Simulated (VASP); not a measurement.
Band-structure run, with input and output: AlN (part 1 of 2)

AlN (Cmc2₁, 8 atoms in the cell), computed with Kohn-Sham DFT of a periodic cell, LDA, VASP PAW LDA potentials, recommended, no spin polarisation (VASP 6.6.1).

The structure was built on a prototype by a generator; it need not be a known phase.

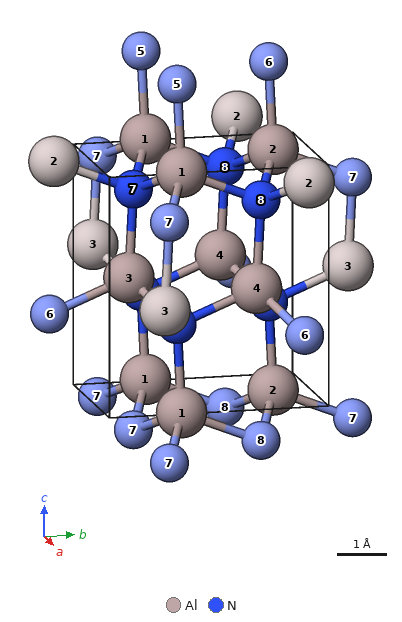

The structure (ball-and-stick view of the cell of the calculation, set on other vectors, seen slightly off an axis; neighbours outside the cell are drawn fainter; atoms are numbered from 1 in the order of the input).

**INCAR**
```
SYSTEM = AlN
ALGO = Normal
EDIFF = 1E-6
ENCUT = 220
GGA = CA
ISIF = 2
ISMEAR = 0
KPAR = 2
LASPH = .TRUE.
LCHARG = .FALSE.
LREAL = .FALSE.
LWAVE = .FALSE.
NBANDS = 26
NELM = 80
PREC = Accurate
SIGMA = 0.02
```

**KPOINTS**
```
k-points
0
G
  3 2 2
  0 0 0
```

**KPOINTS_OPT**
```
path GXSYGZURTZ,YT,UX,SR
20
line-mode
reciprocal
 0.0000000000  0.0000000000  0.0000000000  G
 0.5000000000  0.0000000000  0.0000000000  X

 0.5000000000  0.0000000000  0.0000000000  X
 0.5000000000  0.5000000000  0.0000000000  S

 0.5000000000  0.5000000000  0.0000000000  S
 0.0000000000  0.5000000000  0.0000000000  Y

 0.0000000000  0.5000000000  0.0000000000  Y
 0.0000000000  0.0000000000  0.0000000000  G

 0.0000000000  0.0000000000  0.0000000000  G
 0.0000000000  0.0000000000  0.5000000000  Z

 0.0000000000  0.0000000000  0.5000000000  Z
 0.5000000000  0.0000000000  0.5000000000  U

 0.5000000000  0.0000000000  0.5000000000  U
 0.5000000000  0.5000000000  0.5000000000  R

 0.5000000000  0.5000000000  0.5000000000  R
 0.0000000000  0.5000000000  0.5000000000  T

 0.0000000000  0.5000000000  0.5000000000  T
 0.0000000000  0.0000000000  0.5000000000  Z

 0.0000000000  0.5000000000  0.0000000000  Y
 0.0000000000  0.5000000000  0.5000000000  T

 0.5000000000  0.0000000000  0.5000000000  U
 0.5000000000  0.0000000000  0.0000000000  X

 0.5000000000  0.5000000000  0.0000000000  S
 0.5000000000  0.5000000000  0.5000000000  R
```

**POSCAR**
```
AlN                                     
1.0
    3.1561577557      0.0000000000      0.0000000000
    0.0000000000      5.1129755643      0.0000000000
    0.0000000000      0.0000000000      4.6719327570
  Al              N             
     4     4
Direct
     0.0000000000000000    0.9942159377309688    0.3289271056975542
     0.5000000000000000    0.9942159377309688    0.8289271056975539
     0.5000000000000000    0.4942159377309690    0.1710728943024460
     0.0000000000000000    0.4942159377309690    0.6710728943024461
     0.0000000000000000    0.6277840622690311    0.3086412591975497
     0.5000000000000000    0.6277840622690311    0.8086412591975500
     0.5000000000000000    0.1277840622690310    0.1913587408024501
     0.0000000000000000    0.1277840622690310    0.6913587408024500
```

Launched with:
```bash
cat potpaw_LDA.64/Al/POTCAR potpaw_LDA.64/N/POTCAR > POTCAR
mpirun -np 2 vasp_std > vasp.out
```

**OSZICAR**
```
N       E                     dE             d eps       ncg     rms          rms(c)
DAV:   1     0.343407228242E+02    0.34341E+02   -0.87870E+03   432   0.553E+02
DAV:   2    -0.666620864681E+02   -0.10100E+03   -0.96680E+02   594   0.159E+02
DAV:   3    -0.704470768174E+02   -0.37850E+01   -0.37662E+01   540   0.299E+01
DAV:   4    -0.704655748003E+02   -0.18498E-01   -0.18492E-01   504   0.233E+00
DAV:   5    -0.704657515913E+02   -0.17679E-03   -0.17675E-03   536   0.204E-01    0.185E+01
DAV:   6    -0.642086820353E+02    0.62571E+01   -0.13004E+01   472   0.177E+01    0.983E+00
DAV:   7    -0.637258312116E+02    0.48285E+00   -0.98226E-01   518   0.470E+00    0.495E+00
DAV:   8    -0.635920011550E+02    0.13383E+00   -0.13501E-01   474   0.213E+00    0.369E-01
DAV:   9    -0.635883755442E+02    0.36256E-02   -0.10752E-02   496   0.529E-01    0.221E-01
DAV:  10    -0.635883620115E+02    0.13533E-04   -0.48714E-04   478   0.130E-01    0.767E-02
[... 210 further cycles ...]
DAV:   6     0.361250158252E+03   -0.21009E-04      502
DAV:   7     0.361250157828E+03   -0.42328E-06      422
       N       E                     dE             ncg
DAV:   1     0.116466956560E+04   -0.54742E+04      416
DAV:   2     0.426353781324E+03   -0.73832E+03      564
DAV:   3     0.396220094873E+03   -0.30134E+02      512
DAV:   4     0.396053279344E+03   -0.16682E+00      518
DAV:   5     0.396051300813E+03   -0.19785E-02      534
DAV:   6     0.396051259604E+03   -0.41208E-04      478
DAV:   7     0.396051258517E+03   -0.10871E-05      468
DAV:   8     0.396051258489E+03   -0.28885E-07      346
```

**Parts of OUTCAR**
```
SYSTEM = AlN
   EDIFF = 1E-6
   ENCUT = 220
   GGA = CA
   ISIF = 2
   ISMEAR = 0
   LASPH = .TRUE.
   LREAL = .FALSE.
   NELM = 80
   PREC = Accurate

 ion  position               nearest neighbor table
   1  0.000  0.994  0.329-   8 1.83   7 1.84   7 1.84   5 1.88   2 2.82   2 2.82   2 2.82   2 2.82
                             4 3.02   4 3.02   3 3.09   3 3.09   3 3.09   3 3.09
   2  0.500  0.994  0.829-   7 1.83   8 1.84   8 1.84   6 1.88   1 2.82   1 2.82   1 2.82   1 2.82
                             3 3.02   3 3.02   4 3.09   4 3.09   4 3.09   4 3.09
   3  0.500  0.494  0.171-   6 1.83   5 1.84   5 1.84   7 1.88   4 2.82   4 2.82   4 2.82   4 2.82
                             2 3.02   2 3.02   1 3.09   1 3.09   1 3.09   1 3.09
   4  0.000  0.494  0.671-   5 1.83   6 1.84   6 1.84   8 1.88   3 2.82   3 2.82   3 2.82   3 2.82
                             1 3.02   1 3.02   2 3.09   2 3.09   2 3.09   2 3.09
   5  0.000  0.628  0.309-   4 1.83   3 1.84   3 1.84   1 1.88
   6  0.500  0.628  0.809-   3 1.83   4 1.84   4 1.84   2 1.88
   7  0.500  0.128  0.191-   2 1.83   1 1.84   1 1.84   3 1.88
   8  0.000  0.128  0.691-   1 1.83   2 1.84   2 1.84   4 1.88

  LATTYP: Found a simple orthorhombic cell.
 ALAT       =     3.1561577557
 B/A-ratio  =     1.4802595810
 C/A-ratio  =     1.6200000000

  Lattice vectors:

 A1 = (  -3.1561577557,   0.0000000000,   0.0000000000)
 A2 = (   0.0000000000,   0.0000000000,   4.6719327570)
 A3 = (   0.0000000000,   5.1129755643,   0.0000000000)

Analysis of symmetry for initial positions (statically):
=====================================================================
 Subroutine PRICEL returns following result:

  LATTYP: Found a base centered orthorhombic cell.
 ALAT       =     3.1561577557
 B/A-ratio  =     1.4802595810
 C/A-ratio  =     1.6200000000

  Lattice vectors:

 A1 = (   1.5780788778,   0.0000000000,   2.3359663785)
 A2 = (   1.5780788778,   0.0000000000,  -2.3359663785)
 A3 = (   0.0000000000,   5.1129755643,   0.0000000000)

   2 primitive cells build up your supercell.

 Routine SETGRP: Setting up the symmetry group for a
 simple orthorhombic supercell.

 Subroutine GETGRP returns: Found  4 space group operations
 (whereof  2 operations were pure point group operations)
 out of a pool of  8 trial point group operations.

The static configuration has the point symmetry C_1h.
 The point group associated with its full space group is C_2v.

Analysis of symmetry for dynamics (positions and initial velocities):
=====================================================================
 Subroutine PRICEL returns following result:

  LATTYP: Found a base centered orthorhombic cell.
 ALAT       =     3.1561577557
 B/A-ratio  =     1.4802595810
 C/A-ratio  =     1.6200000000

  Lattice vectors:

 A1 = (   1.5780788778,   0.0000000000,   2.3359663785)
 A2 = (   1.5780788778,   0.0000000000,  -2.3359663785)
 A3 = (   0.0000000000,   5.1129755643,   0.0000000000)

   2 primitive cells build up your supercell.

 Routine SETGRP: Setting up the symmetry group for a
 simple orthorhombic supercell.

 Subroutine GETGRP returns: Found  4 space group operations
 (whereof  2 operations were pure point group operations)
 out of a pool of  8 trial point group operations.

The dynamic configuration has the point symmetry C_1h.
 The point group associated with its full space group is C_2v.

 Subroutine INISYM returns: Found  4 space group operations
 (whereof  2 operations are pure point group operations),
 and found     2 'primitive' translations

----------------------------------------------------------------------------------------

                                     Primitive cell

  volume of cell :      37.6963

  direct lattice vectors                    reciprocal lattice vectors
     1.578078878  0.000000000  2.335966378     0.316840943  0.000000000  0.214044177
     1.578078878  0.000000000 -2.335966379     0.316840943  0.000000000 -0.214044177
     0.000000000  5.112975564  0.000000000     0.000000000  0.195580829  0.000000000

  length of vectors
     2.819055137  2.819055137  5.112975564     0.382365130  0.382365130  0.195580829

  position of ions in fractional coordinates (direct lattice)
     0.328927106  0.671072894  0.994215938
     0.671072894  0.328927106  0.494215938
     0.308641259  0.691358741  0.627784062
     0.691358741  0.308641259  0.127784062

  ion indices of the primitive-cell ions
   primitive index   ion index
                 1           1
                 2           4
                 3           5
                 4           8

----------------------------------------------------------------------------------------

 KPOINTS: k-points

Automatic generation of k-mesh.
 Grid dimensions read from file:
 generate k-points for:    3    2    2

 Generating k-lattice:

  Cartesian coordinates                     Fractional coordinates (reciprocal lattice)
     0.105613648  0.000000000  0.000000000     0.333333333  0.000000000  0.000000000
     0.000000000  0.097790415  0.000000000     0.000000000  0.500000000  0.000000000
     0.000000000  0.000000000  0.107022088     0.000000000  0.000000000  0.500000000

  Length of vectors
     0.105613648  0.097790415  0.107022088

  Shift w.r.t. Gamma in fractional coordinates (k-lattice)
     0.000000000  0.000000000  0.000000000

 Subroutine IBZKPT returns following result:
 ===========================================

 Found      8 irreducible k-points:

 Following reciprocal coordinates:
            Coordinates               Weight
  0.000000  0.000000  0.000000      1.000000
  0.333333  0.000000  0.000000      2.000000
  0.000000  0.500000  0.000000      1.000000
  0.333333  0.500000  0.000000      2.000000
  0.000000  0.000000  0.500000      1.000000
  0.333333  0.000000  0.500000      2.000000
  0.000000  0.500000  0.500000      1.000000
  0.333333  0.500000  0.500000      2.000000
   k-points           NKPTS =      8   k-points in BZ     NKDIM =      8   number of bands    NBANDS=     26
   number of dos      NEDOS =    301   number of ions     NIONS =      8
   total plane-waves  NPLWV =  10752
   dimension x,y,z NGX =    16 NGY =   28 NGZ =   24
   dimension x,y,z NGXF=    32 NGYF=   56 NGZF=   48
   ions per type =               4   4
   NGX,Y,Z   is equivalent  to a cutoff of   8.43,  9.10,  8.54 a.u.
   NGXF,Y,Z  is equivalent  to a cutoff of  16.86, 18.21, 17.08 a.u.
 SYSTEM =  AlN
   PREC   = accura    normal or accurate (medium, high low for compatibility)
   ISTART =      0    job   : 0-new  1-cont  2-samecut
   ICHARG =      2    charge: 1-file 2-atom 10-const
   ISPIN  =      1    spin polarized calculation?
   LNONCOLLINEAR =      F non collinear calculations
   LSORBIT =      F    spin-orbit coupling
   LASPH  =      T    aspherical Exc in radial PAW
   ENCUT  =  220.0 eV  16.17 Ry    4.02 a.u.   3.82  6.18  5.65*2*pi/ulx,y,z
   NELM   =     80;   NELMIN=  2; NELMDL= -5     # of ELM steps
   EDIFF  = 0.1E-05   stopping-criterion for ELM
   LREAL  =      F    real-space projection
   EDIFFG = 0.1E-04   stopping-criterion for IOM
   NSW    =      0    number of steps for IOM
   IBRION =     -1    ionic relax: 0-MD 1-quasi-New 2-CG
   NFREE  =      0    steps in history (QN), initial steepest desc. (CG)
   ISIF   =      2    stress and relaxation
   ISYM   =      2    0-nonsym 1-usesym 2-fastsym
   POTIM  = 0.5000    time-step for ionic-motion
   TEBEG  =    0.0;   TEEND  =   0.0 temperature during run
   PSTRESS=    0.0 pullay stress
   NELECT =      32.0000    total number of electrons
   NUPDOWN=      -1.0000    fix difference up-down
   EMIN   =  10.00;   EMAX   =-10.00  energy-range for DOS
   EFERMI =   0.00;   METHOD = LEGACY
   ISMEAR =     0;   SIGMA  =   0.02  broadening in eV -4-tet -1-fermi 0-gaus
   EFERMI_NEDOS =   21; number of points for ismear=-14 and -15
   IALGO  =     38    algorithm
   IMIX   =      4    mixing-type and parameters
     AMIX     =   0.40;   BMIX     =  1.00
     AMIX_MAG =   1.60;   BMIX_MAG =  1.00
  volume/ion in A,a.u.               =       9.42        63.60
  Fermi-wavevector in a.u.,A,eV,Ry     =   1.230312  2.324952 20.594688  1.513667
  Thomas-Fermi vector in A             =   2.365165
   LORBIT       =      0    0 simple, 1 ext, 2 COOP (PROOUT), +10 PAW based schemes
   GGA     = CA    functional components
   LHFCALC =     F    Hartree Fock is set to
   AEXX    =    0.0000 exact exchange contribution
   IVDW    =     0    specifies the selected vdW correction
   LEPSILON=     F    determine dielectric tensor
   LRPA    =     F    only Hartree local field effects (RPA)
 non-spin polarized calculation
 Gauss-broadening in eV      SIGMA  =   0.02
  energy-cutoff  :      220.00
  volume of cell :       75.39
 maximum number of plane-waves:       568
 NGX is ok and might be reduce to    16
   NGX =  7   NGY = 13   NGZ = 11

 number of electron      31.9999983 magnetization

 Free energy of the ion-electron system (eV)
  ---------------------------------------------------
  ext. energy  EPLUGINS =         0.00000000
  ---------------------------------------------------
  free energy    TOTEN  =       -63.58834149 eV
```

The LDA band structure behind this (8 atoms in its input) needed 25 s of wall time on 2 MPI ranks of Intel Xeon Platinum 8259CL (Skylake/Cascade Lake). The host was shared with other jobs.
